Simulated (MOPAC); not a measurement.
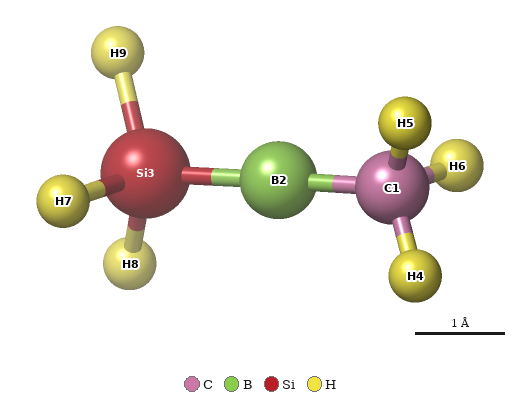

**Figure 1.** The input geometry (ball-and-stick view, seen at a tilt; atoms are numbered from 1 in the order of the input). Bond lengths as drawn: B–C 1.45 Å, B–Si 1.67 Å, C–H 1.10 to 1.11 Å and H–Si 1.50 Å.

# Geometry relaxation of CH6BSi (charge +1) (part 1 of 2)

- system: CH6BSi, charge +1
- method: PM3, closed shell (MOPAC 23.2.5)

The geometry was optimised with PM3.

**Output**
```
MOPAC v23.2.5
PM3 CALCULATION RESULTS

 *  PM3        - The PM3 Hamiltonian to be used
 *
 *
 *
 *                 CHARGE ON SYSTEM = +1
 *
 *
 *
 *  THREADS=1  - MULTI-THREADING NOT USED
 *  CYCLES=    - DO A MAXIMUM OF 300 STEPS
 *  GNORM      - EXIT WHEN GRADIENT NORM DROPS BELOW 0.050
 *  AUX        - OUTPUT AUXILIARY INFORMATION
 *  DISP       - PRINT DISPERSION AND HYDROGEN BOND ENERGIES
DISP CHARGE=1 GNORM=0.05 CYCLES=300 PM3 THREADS=1 AUX(PRECISION=6)
 CH6BSi charge 1

   ATOM   CHEMICAL          X               Y               Z
  NUMBER   SYMBOL      (ANGSTROMS)     (ANGSTROMS)     (ANGSTROMS)

     1       C         -0.60711300  *   1.04674200  *  -1.02559500  *
     2       B          0.00375000  *   0.12950600  *  -0.08157700  *
     3      Si          0.73814000  *  -0.94188400  *   0.96949600  *
     4       H         -0.96764300  *   0.58569500  *  -1.95547800  *
     5       H          0.01135800  *   1.91249800  *  -1.29977600  *
     6       H         -1.48971200  *   1.42683600  *  -0.47688400  *
     7       H          1.93069400  *  -1.39098900  *   0.18014600  *
     8       H         -0.11253600  *  -2.12745800  *   1.30386400  *
     9       H          1.19530100  *  -0.29582500  *   2.24002900  *

          CARTESIAN COORDINATES

    NO.       ATOM           X           Y           Z

     1         C         -0.6071      1.0467     -1.0256
     2         B          0.0038      0.1295     -0.0816
     3        Si          0.7381     -0.9419      0.9695
     4         H         -0.9676      0.5857     -1.9555
     5         H          0.0114      1.9125     -1.2998
     6         H         -1.4897      1.4268     -0.4769
     7         H          1.9307     -1.3910      0.1801
     8         H         -0.1125     -2.1275      1.3039
     9         H          1.1953     -0.2958      2.2400

           Empirical Formula: C H6 B Si  =     9 atoms

      MOLECULAR POINT GROUP   :   C1

      RHF CALCULATION, NO. OF DOUBLY OCCUPIED LEVELS = 8

          Geometry optimization using EF

          DIAGONAL MATRIX USED AS START HESSIAN
```

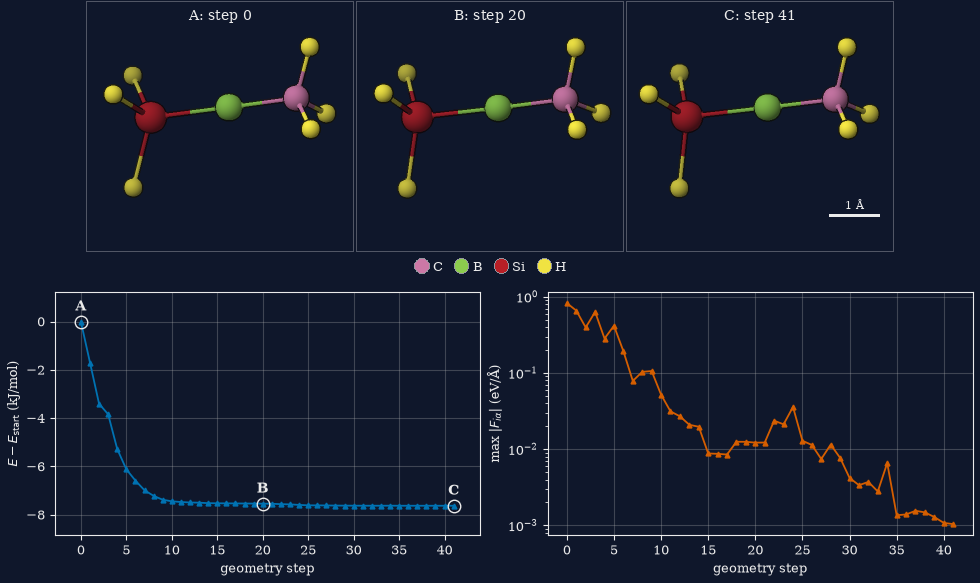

**Figure 2.** Frames of the relaxation (ball-and-stick view, seen at a tilt) above the curves, on which the letters mark them (steps are counted from 0).

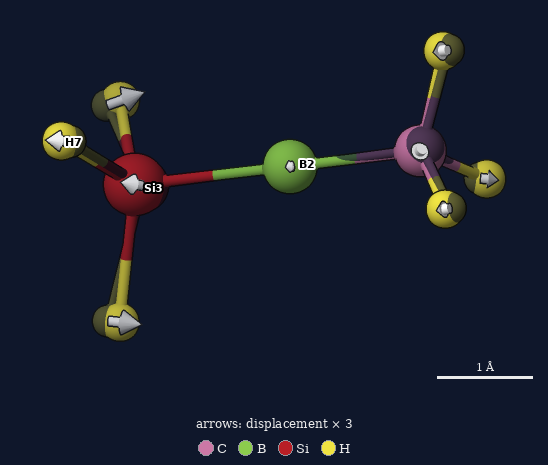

**Figure 3.** Start (faint) and end (solid) with the displacements as white arrows, magnified 3 times (ball-and-stick view, seen at a tilt). The two geometries are laid on each other by the best rigid fit. The largest move after the best rigid fit is that of H9, 0.15 Å. Largest moves by element: H 0.15 Å, Si 0.09 Å, C 0.07 Å, B 0.03 Å. Among the contacts that change: B2–Si3 1.671 → 1.709 Å, C1–B2 1.451 → 1.433 Å, C1–H4 1.099 → 1.110 Å, Si3–H7 1.499 → 1.490 Å. Among the angles that change: B2–Si3–H9 113.0° → 104.2°, B2–C1–H6 103.3° → 112.1°, B2–Si3–H8 113.5° → 105.0°. The energy falls by 7.63 kJ/mol in 41 geometry steps. The largest force component goes from 0.82 to 0.001 eV/Å. (Atoms are counted from 1 in the order of the input.)

```
 CYCLE:     1 TIME:   0.000 TIME LEFT:  2.00D  GRAD.:    42.652 HEAT:  203.0129
 CYCLE:     2 TIME:   0.008 TIME LEFT:  2.00D  GRAD.:    32.161 HEAT:  202.6074
 CYCLE:     3 TIME:   0.000 TIME LEFT:  2.00D  GRAD.:    16.271 HEAT:  202.1994
 CYCLE:     4 TIME:   0.000 TIME LEFT:  2.00D  GRAD.:    26.295 HEAT:  202.0945
 CYCLE:     5 TIME:   0.000 TIME LEFT:  2.00D  GRAD.:    16.008 HEAT:  201.7508
 CYCLE:     6 TIME:   0.000 TIME LEFT:  2.00D  GRAD.:    14.486 HEAT:  201.5503
 CYCLE:     7 TIME:   0.000 TIME LEFT:  2.00D  GRAD.:     8.098 HEAT:  201.4387
 CYCLE:     8 TIME:   0.000 TIME LEFT:  2.00D  GRAD.:     5.906 HEAT:  201.3429
 CYCLE:     9 TIME:   0.000 TIME LEFT:  2.00D  GRAD.:     5.573 HEAT:  201.2880
 CYCLE:    10 TIME:   0.000 TIME LEFT:  2.00D  GRAD.:     4.730 HEAT:  201.2492
 CYCLE:    11 TIME:   0.008 TIME LEFT:  2.00D  GRAD.:     2.316 HEAT:  201.2339
 CYCLE:    12 TIME:   0.000 TIME LEFT:  2.00D  GRAD.:     1.585 HEAT:  201.2270
 CYCLE:    13 TIME:   0.000 TIME LEFT:  2.00D  GRAD.:     1.131 HEAT:  201.2222
 CYCLE:    14 TIME:   0.000 TIME LEFT:  2.00D  GRAD.:     0.897 HEAT:  201.2203
 CYCLE:    15 TIME:   0.000 TIME LEFT:  2.00D  GRAD.:     1.059 HEAT:  201.2157
 CYCLE:    16 TIME:   0.000 TIME LEFT:  2.00D  GRAD.:     0.577 HEAT:  201.2144
 CYCLE:    17 TIME:   0.000 TIME LEFT:  2.00D  GRAD.:     0.400 HEAT:  201.2135
 CYCLE:    18 TIME:   0.000 TIME LEFT:  2.00D  GRAD.:     0.477 HEAT:  201.2128
 CYCLE:    19 TIME:   0.008 TIME LEFT:  2.00D  GRAD.:     0.584 HEAT:  201.2121
 CYCLE:    20 TIME:   0.000 TIME LEFT:  2.00D  GRAD.:     0.586 HEAT:  201.2114
 CYCLE:    21 TIME:   0.000 TIME LEFT:  2.00D  GRAD.:     0.668 HEAT:  201.2104
 CYCLE:    22 TIME:   0.000 TIME LEFT:  2.00D  GRAD.:     0.679 HEAT:  201.2097
 CYCLE:    23 TIME:   0.000 TIME LEFT:  2.00D  GRAD.:     1.278 HEAT:  201.2057
 CYCLE:    24 TIME:   0.000 TIME LEFT:  2.00D  GRAD.:     1.127 HEAT:  201.2035
 CYCLE:    25 TIME:   0.008 TIME LEFT:  2.00D  GRAD.:     1.686 HEAT:  201.1982
 CYCLE:    26 TIME:   0.000 TIME LEFT:  2.00D  GRAD.:     0.727 HEAT:  201.1941
 CYCLE:    27 TIME:   0.000 TIME LEFT:  2.00D  GRAD.:     0.498 HEAT:  201.1937
 CYCLE:    28 TIME:   0.000 TIME LEFT:  2.00D  GRAD.:     0.434 HEAT:  201.1929
 CYCLE:    29 TIME:   0.000 TIME LEFT:  2.00D  GRAD.:     0.751 HEAT:  201.1916
 CYCLE:    30 TIME:   0.000 TIME LEFT:  2.00D  GRAD.:     0.445 HEAT:  201.1911
 CYCLE:    31 TIME:   0.000 TIME LEFT:  2.00D  GRAD.:     0.255 HEAT:  201.1906
 CYCLE:    32 TIME:   0.000 TIME LEFT:  2.00D  GRAD.:     0.234 HEAT:  201.1903
 CYCLE:    33 TIME:   0.008 TIME LEFT:  2.00D  GRAD.:     0.204 HEAT:  201.1901
 CYCLE:    34 TIME:   0.000 TIME LEFT:  2.00D  GRAD.:     0.151 HEAT:  201.1901
 CYCLE:    35 TIME:   0.000 TIME LEFT:  2.00D  GRAD.:     0.415 HEAT:  201.1905
 CYCLE:    36 TIME:   0.000 TIME LEFT:  2.00D  GRAD.:     0.082 HEAT:  201.1900
 CYCLE:    37 TIME:   0.000 TIME LEFT:  2.00D  GRAD.:     0.071 HEAT:  201.1900
 CYCLE:    38 TIME:   0.000 TIME LEFT:  2.00D  GRAD.:     0.071 HEAT:  201.1899
 CYCLE:    39 TIME:   0.000 TIME LEFT:  2.00D  GRAD.:     0.075 HEAT:  201.1899
 CYCLE:    40 TIME:   0.000 TIME LEFT:  2.00D  GRAD.:     0.069 HEAT:  201.1899
 CYCLE:    41 TIME:   0.008 TIME LEFT:  2.00D  GRAD.:     0.057 HEAT:  201.1899
 CYCLE:    42 TIME:   0.000 TIME LEFT:  2.00D  GRAD.:     0.049 HEAT:  201.1899

     GRADIENT =  0.04942 IS LESS THAN CUTOFF =  0.05000

 -------------------------------------------------------------------------------
 DISP CHARGE=1 GNORM=0.05 CYCLES=300 PM3 THREADS=1 AUX(PRECISION=6)
 CH6BSi charge 1

     GEOMETRY OPTIMISED USING EIGENVECTOR FOLLOWING (EF).
     SCF FIELD WAS ACHIEVED

                              PM3 CALCULATION

          FINAL HEAT OF FORMATION =        201.18991 KCAL/MOL =     841.77857 KJ/MOL

          TOTAL ENERGY            =      -8539.49925 KCAL/MOL = ELECTRONIC ENERGY + CORE-CORE REPULSION
          ENERGY OF ATOMS         =       8740.68916 KCAL/MOL
                              SUM =        201.18991 KCAL/MOL
          DISPERSION ENERGY       =          0.00000 KCAL/MOL
                              SUM =        201.18991 KCAL/MOL = FINAL HEAT OF FORMATION

          TOTAL ENERGY            =       -370.30774 EV
          ELECTRONIC ENERGY       =      -1060.05847 EV
          CORE-CORE REPULSION     =        689.75073 EV
          COSMO AREA              =        113.02 SQUARE ANGSTROMS
          COSMO VOLUME            =         98.87 CUBIC ANGSTROMS

          GRADIENT NORM           =          0.04942          =       0.01647 PER ATOM
          IONIZATION POTENTIAL    =         16.804215 EV
          HOMO LUMO ENERGIES (EV) =        -16.804 -5.363
          NO. OF FILLED LEVELS    =          8
          MOLECULAR WEIGHT        =         56.9539         POINT GROUP:  C3v

          MOLECULAR DIMENSIONS (Angstroms)

            Atom       Atom       Distance
            H     8    H     5     4.65355
            H     6    H     7     3.79450
            H     9    H     4     3.53163

          SCF CALCULATIONS        =         46

          WALL-CLOCK TIME         =      0.055 SECONDS
          COMPUTATION TIME        =      0.050 SECONDS

   ATOM   CHEMICAL          X               Y               Z
  NUMBER   SYMBOL      (ANGSTROMS)     (ANGSTROMS)     (ANGSTROMS)

     1       C         -0.63200891  *   1.04484734  *  -0.98111262  *
     2       B          0.00990436  *   0.12163134  *  -0.09272191  *
     3      Si          0.78158768  *  -0.97352992  *   0.96801147  *
     4       H         -0.94420673  *   0.56143090  *  -1.93002543  *
     5       H          0.03279846  *   1.88974497  *  -1.25647644  *
     6       H         -1.54502937  *   1.48924939  *  -0.53332699  *
     7       H          1.97617029  *  -1.44283035  *   0.21128788  *
     8       H         -0.22807596  *  -2.03755461  *   1.22621275  *
     9       H          1.11224267  *  -0.14990234  *   2.16500796  *

                             CARTESIAN COORDINATES

   1    C       -0.632008908     1.044847343    -0.981112617
   2    B        0.009904359     0.121631343    -0.092721910
   3   Si        0.781587682    -0.973529918     0.968011467
   4    H       -0.944206734     0.561430895    -1.930025425
   5    H        0.032798462     1.889744972    -1.256476444
   6    H       -1.545029374     1.489249387    -0.533326992
   7    H        1.976170293    -1.442830345     0.211287882
   8    H       -0.228075959    -2.037554608     1.226212754
   9    H        1.112242669    -0.149902343     2.165007958

           Empirical Formula: C H6 B Si  =     9 atoms

      MOLECULAR POINT GROUP   :   C3v

                  EIGENVALUES
 -37.47618 -26.23458 -20.51148 -19.91047 -19.90920 -17.24406 -16.80523 -16.80422
  -5.36321  -5.35881  -5.25564  -3.65035  -2.32545  -2.31185  -1.92752  -1.13399
  -1.13324  -1.02262

              NET ATOMIC CHARGES AND DIPOLE CONTRIBUTIONS

  ATOM NO.   TYPE          CHARGE      No. of ELECS.   s-Pop       p-Pop
    1          C          -0.262868        4.2629     1.10750     3.15537
    2          B           0.026407        2.9736     1.36140     1.61219
    3         Si           0.807332        3.1927     0.83522     2.35745
    4          H           0.169100        0.8309     0.83090
    5          H           0.169090        0.8309     0.83091
    6          H           0.169142        0.8309     0.83086
    7          H          -0.026185        1.0262     1.02619
    8          H          -0.025621        1.0256     1.02562
    9          H          -0.026396        1.0264     1.02640
 DIPOLE           X         Y         Z       TOTAL
 POINT-CHG.     0.219    -0.317     0.303     0.490
 HYBRID        -1.052     1.517    -1.458     2.352
 SUM           -0.833     1.200    -1.155     1.862

          ATOMIC ORBITAL ELECTRON POPULATIONS

     Atom    s        px        py        pz
    1  C   1.10750   1.05368   1.05055   1.05113
    2  B   1.36140   0.42973   0.60415   0.57831
    3 Si   0.83522   0.82034   0.76661   0.77050
    4  H   0.83090
    5  H   0.83091
    6  H   0.83086
    7  H   1.02619
    8  H   1.02562
    9  H   1.02640

 *                    *
 * JOB ENDED NORMALLY *
 *                    *

 TOTAL JOB TIME:             0.05 SECONDS

 == MOPAC DONE ==
```

**Trajectory as extended XYZ (Å, eV, eV/Å), 24 of the 42 frames kept, from step=0 to step=41**
```
9
Properties=species:S:1:pos:R:3:forces:R:3 step=0 energy=8.80347
C    -0.6071    1.0467   -1.0256    0.2569  -0.5739   0.8249
B     0.0037    0.1295   -0.0816   -0.3694   0.5672  -0.6908
Si    0.7381   -0.9419    0.9695    0.4822  -0.6449   0.6163
H    -0.9676    0.5857   -1.9555   -0.0252  -0.1196  -0.2280
H     0.0114    1.9125   -1.2998    0.1797   0.1635  -0.0912
H    -1.4897    1.4268   -0.4769   -0.2458   0.1795   0.0025
H     1.9307   -1.3910    0.1801   -0.0656   0.1065  -0.1116
H    -0.1125   -2.1275    1.3039   -0.1089   0.1659  -0.1636
H     1.1953   -0.2958    2.2400   -0.1038   0.1558  -0.1585
9
Properties=species:S:1:pos:R:3:forces:R:3 step=2 energy=8.76820
C    -0.6094    1.0470   -1.0257   -0.0692   0.0088   0.3956
B    -0.0033    0.1416   -0.0965    0.0992  -0.1814   0.1281
Si    0.7480   -0.9588    0.9907    0.2540  -0.0857  -0.1918
H    -0.9678    0.5853   -1.9610   -0.0097  -0.0534  -0.1169
H     0.0138    1.9176   -1.3053    0.0388  -0.0098  -0.0320
H    -1.4998    1.4391   -0.4780   -0.0086   0.0607  -0.1458
H     1.9275   -1.3820    0.1654   -0.0643   0.0817  -0.0549
H    -0.1182   -2.1173    1.2835   -0.2211  -0.0412  -0.0653
H     1.1907   -0.2828    2.2244   -0.0190   0.2203   0.0829
9
Properties=species:S:1:pos:R:3:forces:R:3 step=4 energy=8.74874
C    -0.6117    1.0461   -1.0147    0.2278   0.0001   0.2829
B    -0.0038    0.1330   -0.0782   -0.0671   0.1403  -0.2197
Si    0.7573   -0.9678    0.9885    0.1706   0.1007   0.1758
H    -0.9636    0.5864   -1.9538    0.0185  -0.1693  -0.1365
H     0.0181    1.9129   -1.3207   -0.0181  -0.1805   0.1141
H    -1.5107    1.4638   -0.5212   -0.1426   0.1235   0.0669
H     1.9195   -1.3686    0.1468    0.0495   0.0277  -0.0823
H    -0.1398   -2.1109    1.2594   -0.1518  -0.0386  -0.0249
H     1.1835   -0.2448    2.2327   -0.0868  -0.0039  -0.1764
9
Properties=species:S:1:pos:R:3:forces:R:3 step=5 energy=8.74005
C    -0.6082    1.0447   -1.0090   -0.4163   0.0005   0.1756
B    -0.0066    0.1308   -0.0844    0.1078  -0.1003   0.1422
Si    0.7621   -0.9689    0.9962    0.0174   0.0197  -0.1780
H    -0.9602    0.5810   -1.9503    0.0412  -0.1274  -0.0683
H     0.0186    1.8996   -1.3075    0.2254   0.1310  -0.0140
H    -1.5204    1.4802   -0.5301    0.1140  -0.0393  -0.0361
H     1.9171   -1.3619    0.1296    0.0018   0.0348  -0.0066
H    -0.1538   -2.1125    1.2446   -0.0633   0.0321  -0.0058
H     1.1770   -0.2301    2.2166   -0.0280   0.0490  -0.0090
9
Properties=species:S:1:pos:R:3:forces:R:3 step=7 energy=8.73106
C    -0.6167    1.0423   -0.9978    0.0178  -0.0230  -0.0522
B    -0.0022    0.1272   -0.0752   -0.0747   0.0563  -0.0221
Si    0.7669   -0.9725    0.9916   -0.0467   0.0494  -0.0357
H    -0.9480    0.5628   -1.9445    0.0706  -0.0434   0.0617
H     0.0349    1.8905   -1.2961    0.0614  -0.0680   0.0372
H    -1.5248    1.4993   -0.5560   -0.0778   0.0180   0.0786
H     1.9143   -1.3514    0.1196    0.0723  -0.0158  -0.0235
H    -0.1750   -2.1030    1.2302    0.0066   0.0582   0.0063
H     1.1669   -0.2026    2.2054   -0.0294  -0.0317  -0.0503
9
Properties=species:S:1:pos:R:3:forces:R:3 step=9 energy=8.72699
C    -0.6208    1.0388   -0.9902    0.1060   0.0069  -0.0380
B    -0.0021    0.1282   -0.0723   -0.0864   0.0013   0.0182
Si    0.7660   -0.9694    0.9833    0.0159  -0.0226  -0.0400
H    -0.9316    0.5390   -1.9310    0.0145   0.0114   0.0018
H     0.0540    1.8736   -1.2740    0.0072  -0.0314  -0.0200
H    -1.5271    1.5043   -0.5588   -0.1058   0.0293   0.0412
H     1.9209   -1.3481    0.1166    0.0369  -0.0237   0.0028
H    -0.1867   -2.0883    1.2252    0.0102   0.0280   0.0063
H     1.1570   -0.1928    2.1885    0.0016   0.0008   0.0279
```
